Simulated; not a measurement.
# Ba on Nb(110): the work function

The potential energy of an electron, averaged over planes parallel to the surface, for a clean slab of Nb(110) and one with Ba on its upper face (PBE). Zero is each slab's Fermi level.

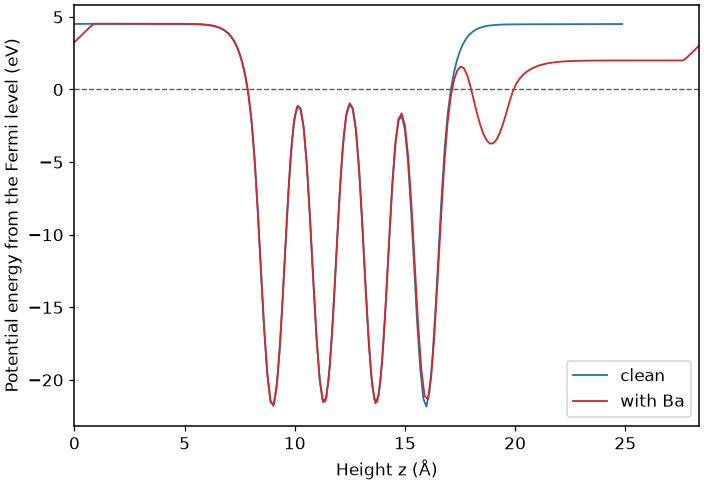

There is one Ba atom to 30.8 Å² of surface. Ba lowers the work function of the covered face from 4.49 to 2.00 eV; the bare lower face of the same slab stays at 4.52 eV. A drop means that the layer carries a dipole with its positive end outwards, of 0.42 e Å for each adsorbate. The slopes at the cell's edges are the counter-step of the dipole correction.

Unless a measurement is named, the values are calculated.

Run times and hardware (PBE, cutoff 420 eV), all on 4 threads of Arm Neoverse V2, shared host:

| run | formula | atoms | k-mesh | wall time |
| --- | --- | --- | --- | --- |
| relaxation of atoms | Nb | 4 | 12×12×1 | 15 s |
| relaxation of atoms and DOS | BaNb16 | 17 | 6×6×1 | 9.9 min |
